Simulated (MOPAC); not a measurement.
# Geometry relaxation, with input and output: AlClOF (part 1 of 2)

The run: geometry relaxation of AlClOF, multiplicity 4. Method and program: PM6-DH+, unrestricted, dispersion DH+, COSMO solvent benzene (MOPAC 23.2.5).

The run did not end well. The geometry comes from this level: PBE0-D4/def2-TZVP.

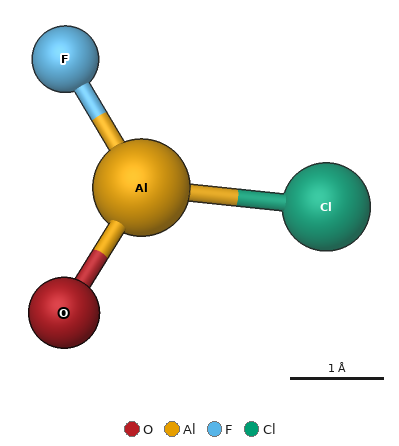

The structure as given in the input (ball-and-stick view, seen at a tilt). Sticks mark near contacts. Bond lengths as drawn: Al–Cl 2.06 Å, Al–F 1.63 Å and Al–O 1.72 Å.

The input (job.mop)
```
PM6-DH+ EPS=2.27 UHF CYCLES=200 LBFGS QUARTET GNORM=0.1 NOMM THREADS=1 AUX(PRECISION=6)
optimise of AlClFO

O    0.000000  1    0.000000  1    0.000000  1     0   0   0
Al   1.724203  1    0.000000  1    0.000000  1     1   0   0
F    1.632232  1  118.629604  1    0.000000  1     2   1   0
Cl   2.063216  1  118.444511  1  179.999502  1     2   1   3
```

File mol.xyz
```
4
optimise of AlClFO
O      0.993300     0.591700     1.294800
Al     0.061900    -0.095200     0.016700
F      0.278100    -1.671200    -0.348900
Cl    -1.277700     1.114400    -0.982900
```

Run on 1 thread of AMD EPYC (Zen 4), 64 GiB of memory available, shared host.

Launched with:
```bash
obabel mol.xyz -omopin -xk "PM6-DH+ EPS=2.27 UHF CYCLES=200 LBFGS QUARTET GNORM=0.1 NOMM THREADS=1 AUX(PRECISION=6)" -O job.mop
mopac job.mop
```

Output
```
MOPAC v23.2.5
PM6-DH+ CALCULATION RESULTS

 *  PM6-DH+    - CORRECT DISPERSION AND HYDROGEN BOND TERMS USING PM6-DH+
 *  NOMM       - DO NOT MAKE MM CORRECTION TO CONH BARRIER
 *  QUARTET    - SPIN STATE DEFINED AS A QUARTET
 *  UHF        - UNRESTRICTED HARTREE-FOCK CALCULATION
 *  EPS=2.27   - USE COSMO IMPLICIT SOLVATION MODEL
 *  LBFGS      - USE THE LBFGS GEOMETRY OPTIMIZER
 *  THREADS=1  - MULTI-THREADING NOT USED
 *  CYCLES=    - DO A MAXIMUM OF 200 STEPS
 *  GNORM      - EXIT WHEN GRADIENT NORM DROPS BELOW 0.100
 *  AUX        - OUTPUT AUXILIARY INFORMATION
PM6-DH+ EPS=2.27 UHF CYCLES=200 LBFGS QUARTET GNORM=0.1 NOMM THREADS=1 AUX(PRECISION=6)
 optimise of AlClFO

  ATOM    CHEMICAL      BOND LENGTH      BOND ANGLE     TWIST ANGLE
 NUMBER    SYMBOL       (ANGSTROMS)      (DEGREES)       (DEGREES)
   (I)                     NA:I           NB:NA:I       NC:NB:NA:I       NA    NB    NC
     1       O          0.00000000  *    0.0000000  *    0.0000000  *     0     0     0
     2      Al          1.72420300  *    0.0000000  *    0.0000000  *     1     0     0
     3       F          1.63223200  *  118.6296040  *    0.0000000  *     2     1     0
     4      Cl          2.06321600  *  118.4445110  *  179.9995020  *     2     1     3

          CARTESIAN COORDINATES

    NO.       ATOM           X           Y           Z

     1         O          0.0000      0.0000      0.0000
     2        Al          1.7242      0.0000      0.0000
     3         F          2.5063      1.4327      0.0000
     4        Cl          2.7069     -1.8141      0.0000

 "Third-Generation Hydrogen-Bonding Corrections for Semiempirical QM Methods and Force Fields"

           Empirical Formula: O Al F Cl  =     4 atoms

      MOLECULAR POINT GROUP   :   Cs

 QUARTET STATE CALCULATION

          UHF CALCULATION, NO. OF ALPHA ELECTRONS =   13
                           NO. OF BETA  ELECTRONS =   10

          Geometry optimization using L-BFGS

          *********************************************
          *                                           *
          *                 WARNING                   *
          *                                           *
          *********************************************

          Dispersion parameters missing for Aluminum

          *********************************************
          *                                           *
          *              END OF WARNING               *
          *                                           *
          *********************************************

 CYCLE:     1 TIME:   0.016 TIME LEFT:  2.00D  GRAD.:   215.408 HEAT: -43.91714
 CYCLE:     2 TIME:   0.004 TIME LEFT:  2.00D  GRAD.:   213.093 HEAT: -44.38034
 CYCLE:     3 TIME:   0.008 TIME LEFT:  2.00D  GRAD.:    54.314 HEAT: -69.58454
 CYCLE:     4 TIME:   0.004 TIME LEFT:  2.00D  GRAD.:   213.205 HEAT: -44.38058
 CYCLE:     5 TIME:   0.004 TIME LEFT:  2.00D  GRAD.:    54.257 HEAT: -69.59104
 CYCLE:     6 TIME:   0.004 TIME LEFT:  2.00D  GRAD.:    21.904 HEAT: -72.27288
 CYCLE:     7 TIME:   0.008 TIME LEFT:  2.00D  GRAD.:     8.207 HEAT: -73.06037
 CYCLE:     8 TIME:   0.004 TIME LEFT:  2.00D  GRAD.:     5.866 HEAT: -73.30062
 CYCLE:     9 TIME:   0.004 TIME LEFT:  2.00D  GRAD.:     5.455 HEAT: -73.43017
 CYCLE:    10 TIME:   0.004 TIME LEFT:  2.00D  GRAD.:    10.641 HEAT: -73.40801
 CYCLE:    11 TIME:   0.004 TIME LEFT:  2.00D  GRAD.:     1.937 HEAT: -73.49438
 CYCLE:    12 TIME:   0.004 TIME LEFT:  2.00D  GRAD.:     1.422 HEAT: -73.49922
 CYCLE:    13 TIME:   0.004 TIME LEFT:  2.00D  GRAD.:     2.124 HEAT: -73.50684
 CYCLE:    14 TIME:   0.008 TIME LEFT:  2.00D  GRAD.:     3.161 HEAT: -73.52562
 CYCLE:    15 TIME:   0.004 TIME LEFT:  2.00D  GRAD.:     6.612 HEAT: -73.61215
 CYCLE:    16 TIME:   0.004 TIME LEFT:  2.00D  GRAD.:     8.704 HEAT: -73.70566
 CYCLE:    17 TIME:   0.004 TIME LEFT:  2.00D  GRAD.:    10.128 HEAT: -73.81809
 CYCLE:    18 TIME:   0.008 TIME LEFT:  2.00D  GRAD.:    10.993 HEAT: -73.93064
 CYCLE:    19 TIME:   0.004 TIME LEFT:  2.00D  GRAD.:    11.984 HEAT: -74.01601
 CYCLE:    20 TIME:   0.004 TIME LEFT:  2.00D  GRAD.:    12.624 HEAT: -74.09256
 CYCLE:    21 TIME:   0.004 TIME LEFT:  2.00D  GRAD.:    13.160 HEAT: -74.18875
 CYCLE:    22 TIME:   0.004 TIME LEFT:  2.00D  GRAD.:    17.129 HEAT: -74.24751
 CYCLE:    23 TIME:   0.008 TIME LEFT:  2.00D  GRAD.:    13.444 HEAT: -74.09491
 CYCLE:    24 TIME:   0.004 TIME LEFT:  2.00D  GRAD.:    20.897 HEAT: -74.17340
 CYCLE:    25 TIME:   0.004 TIME LEFT:  2.00D  GRAD.:    16.111 HEAT: -74.10345
 CYCLE:    26 TIME:   0.008 TIME LEFT:  2.00D  GRAD.:    82.330 HEAT: -67.26626
 CYCLE:    27 TIME:   0.004 TIME LEFT:  2.00D  GRAD.:    55.348 HEAT: -71.62523
 CYCLE:    28 TIME:   0.008 TIME LEFT:  2.00D  GRAD.:    23.226 HEAT: -73.40127
 CYCLE:    29 TIME:   0.004 TIME LEFT:  2.00D  GRAD.:    38.430 HEAT: -73.15830
 CYCLE:    30 TIME:   0.004 TIME LEFT:  2.00D  GRAD.:   131.047 HEAT: -65.77180
 CYCLE:    31 TIME:   0.008 TIME LEFT:  2.00D  GRAD.:    16.714 HEAT: -73.80409
 CYCLE:    32 TIME:   0.004 TIME LEFT:  2.00D  GRAD.:    50.306 HEAT: -68.98003
 CYCLE:    33 TIME:   0.004 TIME LEFT:  2.00D  GRAD.:    58.722 HEAT: -68.83605
 CYCLE:    34 TIME:   0.008 TIME LEFT:  2.00D  GRAD.:   123.564 HEAT: -56.31337
 CYCLE:    35 TIME:   0.004 TIME LEFT:  2.00D  GRAD.:   269.718 HEAT: -23.77527
 CYCLE:    36 TIME:   0.004 TIME LEFT:  2.00D  GRAD.:   521.165 HEAT:  37.24894
 CYCLE:    37 TIME:   0.008 TIME LEFT:  2.00D  GRAD.:   848.434 HEAT:  123.5458
 CYCLE:    38 TIME:   0.004 TIME LEFT:  2.00D  GRAD.:   999.543 HEAT:  166.4646
 CYCLE:    39 TIME:   0.004 TIME LEFT:  2.00D  GRAD.:   590.219 HEAT:  57.04600
 CYCLE:    40 TIME:   0.008 TIME LEFT:  2.00D  GRAD.:   696.097 HEAT:  82.86896
 CYCLE:    41 TIME:   0.004 TIME LEFT:  2.00D  GRAD.:   773.734 HEAT:  101.7205
 CYCLE:    42 TIME:   0.008 TIME LEFT:  2.00D  GRAD.:   840.422 HEAT:  116.8920
 CYCLE:    43 TIME:   0.004 TIME LEFT:  2.00D  GRAD.:   678.412 HEAT:  72.01175
 CYCLE:    44 TIME:   0.008 TIME LEFT:  2.00D  GRAD.:   521.037 HEAT:  32.02455
 CYCLE:    45 TIME:   0.004 TIME LEFT:  2.00D  GRAD.:   435.141 HEAT:  13.21195
 CYCLE:    46 TIME:   0.004 TIME LEFT:  2.00D  GRAD.:   409.614 HEAT:  5.566625
 CYCLE:    47 TIME:   0.008 TIME LEFT:  2.00D  GRAD.:   378.394 HEAT: -3.562372
 CYCLE:    48 TIME:   0.004 TIME LEFT:  2.00D  GRAD.:   317.024 HEAT: -15.95140
 CYCLE:    49 TIME:   0.008 TIME LEFT:  2.00D  GRAD.:   262.344 HEAT: -24.76671
 CYCLE:    50 TIME:   0.004 TIME LEFT:  2.00D  GRAD.:   216.104 HEAT: -30.86166
 CYCLE:    51 TIME:   0.004 TIME LEFT:  2.00D  GRAD.:   175.148 HEAT: -35.73149
 CYCLE:    52 TIME:   0.004 TIME LEFT:  2.00D  GRAD.:   144.267 HEAT: -38.53596

           HEAT OF FORMATION IS ESSENTIALLY STATIONARY

          CURRENT BEST VALUE OF HEAT OF FORMATION =    -74.248762

 PM6-DH+ EPS=2.27 UHF CYCLES=200 LBFGS QUARTET GNORM=0.1 NOMM THREADS=1 AUX(PRECISION=6)
 optimise of AlClFO

  O    -0.00000668 +1    0.0000010 +1    0.0000004 +1     0     0     0
 Al     1.96547096 +1    0.0000000 +1    0.0000000 +1     1     0     0
  F     1.65647032 +1   77.5755540 +1    0.0000000 +1     2     1     0
 Cl     2.12844126 +1  175.6393237 +1  176.1319377 +1     2     1     3

 -------------------------------------------------------------------------------
 PM6-DH+ EPS=2.27 UHF CYCLES=200 LBFGS QUARTET GNORM=0.1 NOMM THREADS=1 AUX(PRECISION=6)
 optimise of AlClFO

     HERBERTS TEST WAS SATISFIED IN BFGS
     SCF FIELD WAS ACHIEVED

                              PM6-DH+ CALCULATION

          FINAL HEAT OF FORMATION =        -74.24876 KCAL/MOL =    -310.65682 KJ/MOL
          VAN DER WAALS AREA      =        109.42 SQUARE ANGSTROMS

          DIELECTRIC ENERGY       =         -0.28439 EV
          COSMO AREA              =        109.42 SQUARE ANGSTROMS
          COSMO VOLUME            =         96.46 CUBIC ANGSTROMS

          GRADIENT NORM           =         17.12911          =       8.56456 PER ATOM
          IONIZATION POTENTIAL    =          7.850091 EV
          ALPHA SOMO LUMO (EV)    =         -7.850  0.924
          BETA  SOMO LUMO (EV)    =        -10.869 -2.596
          NO. OF ALPHA ELECTRONS  =         13
          NO. OF BETA  ELECTRONS  =         10
          MOLECULAR WEIGHT        =         97.4323         POINT GROUP:  Cs

          MOLECULAR DIMENSIONS (Angstroms)

            Atom       Atom       Distance
           Cl     4    O     1     4.09095
            O     1    F     3     1.67993
            F     3   Al     2     0.00505

          SCF CALCULATIONS        =         55

          WALL-CLOCK TIME         =      0.289 SECONDS
          COMPUTATION TIME        =      0.236 SECONDS

       FINAL  POINT  AND  DERIVATIVES

   PARAMETER     ATOM    TYPE            VALUE        GRADIENT
      1          1  O    CARTESIAN X    -0.000007     -0.000005  KCAL/ANGSTROM
      2          1  O    CARTESIAN Y     0.000001     -0.000002  KCAL/ANGSTROM
      3          1  O    CARTESIAN Z     0.000000     -0.000000  KCAL/ANGSTROM
      4          2 Al    BOND            1.965471    -10.183675  KCAL/ANGSTROM
      5          2 Al    ANGLE           0.000000      0.000000  KCAL/RADIAN
      6          2 Al    DIHEDRAL        0.000000      0.000000  KCAL/RADIAN
      7          3  F    BOND            1.656470    -13.656363  KCAL/ANGSTROM
      8          3  F    ANGLE          77.575554     -0.363001  KCAL/RADIAN
      9          3  F    DIHEDRAL        0.000000      0.000000  KCAL/RADIAN
     10          4 Cl    BOND            2.128441     -1.752206  KCAL/ANGSTROM
     11          4 Cl    ANGLE         175.639324     -0.028798  KCAL/RADIAN
     12          4 Cl    DIHEDRAL      176.131938      0.015512  KCAL/RADIAN

  ATOM    CHEMICAL      BOND LENGTH      BOND ANGLE     TWIST ANGLE
 NUMBER    SYMBOL       (ANGSTROMS)      (DEGREES)       (DEGREES)
   (I)                     NA:I           NB:NA:I       NC:NB:NA:I       NA    NB    NC
     1       O         -0.00000668  *    0.0000010  *    0.0000004  *     0     0     0
     2      Al          1.96547096  *    0.0000000  *    0.0000000  *     1     0     0
     3       F          1.65647032  *   77.5755540  *    0.0000000  *     2     1     0
     4      Cl          2.12844126  *  175.6393237  *  176.1319377  *     2     1     3

                             CARTESIAN COORDINATES

   1    O       -0.000006680     0.000000988     0.000000381
   2   Al        1.965464278     0.000000988     0.000000381
   3    F        1.609071345     1.617677718     0.000000381
   4   Cl        4.087744065    -0.161465759     0.010917660

           Empirical Formula: O Al F Cl  =     4 atoms

      MOLECULAR POINT GROUP   :   Cs

          ALPHA EIGENVALUES
 -38.52964 -35.95517 -26.59505 -18.27272 -18.06172 -17.35123 -15.40458 -14.47753
 -14.16911 -13.54106 -11.17332 -11.05768  -7.85009   0.92396   3.13254   3.80436
  90.92200  91.10124  92.46718  92.47174  92.68489 102.54993 102.66045 103.59387
 104.23247 104.87430

           BETA EIGENVALUES
 -38.46504 -25.78051 -24.98854 -15.95205 -15.09248 -14.56488 -13.24496 -12.16208
 -11.05134 -10.86905  -2.59575  -2.37859  -0.53743   1.51238   3.65132   4.27643
  91.25008  91.52134  92.65165  92.65667  93.00713 103.95315 105.14966 105.27846
 105.94244 106.69228

              NET ATOMIC CHARGES AND DIPOLE CONTRIBUTIONS

  ATOM NO.   TYPE          CHARGE      No. of ELECS.   s-Pop       p-Pop       d-Pop
    1          O           0.348516        5.6515     1.98079     3.67069
    2         Al           0.536862        2.4631     1.27879     1.14102     0.04332
    3          F          -0.473020        7.4730     1.96638     5.50664
    4         Cl          -0.412359        7.4124     1.98998     5.41890     0.00347
 DIPOLE           X         Y         Z       TOTAL
 POINT-CHG.    -6.684    -3.356    -0.022     7.479
 HYBRID         0.532     0.799    -0.015     0.960
 SUM           -6.152    -2.556    -0.037     6.662

          ATOMIC ORBITAL ELECTRON POPULATIONS

     Atom    s        px        py        pz      x^2-y^2     xz        z^2       yz        xy
    1  O   1.98079   1.64790   1.02801   0.99478
    2 Al   1.27879   0.51817   0.51455   0.10831   0.01845   0.00530   0.00570   0.00400   0.00988
    3  F   1.96638   1.94975   1.61240   1.94450
    4 Cl   1.98998   1.50784   1.96815   1.94292   0.00203   0.00018   0.00075   0.00001   0.00050

                    (SZ)    =    1.500000
                    (S**2)  =    3.767401

          ATOMIC ORBITAL SPIN POPULATIONS

    Atom   Total    s     px     py     pz   x^2-y^2  xz     z^2    yz     xy
         Atomic
    1  O  2.2315  0.007  0.268  0.965  0.992
    2 Al  0.5556  0.456 -0.067  0.163  0.003 -0.001  0.001  0.000 -0.000  0.001
    3  F  0.0339  0.001  0.002  0.026  0.005
    4 Cl  0.1790  0.001  0.175  0.003  0.000  0.000 -0.000  0.000 -0.000  0.000

 *                    *
 * JOB ENDED NORMALLY *
 *                    *

 TOTAL JOB TIME:             0.29 SECONDS

 == MOPAC DONE ==
```
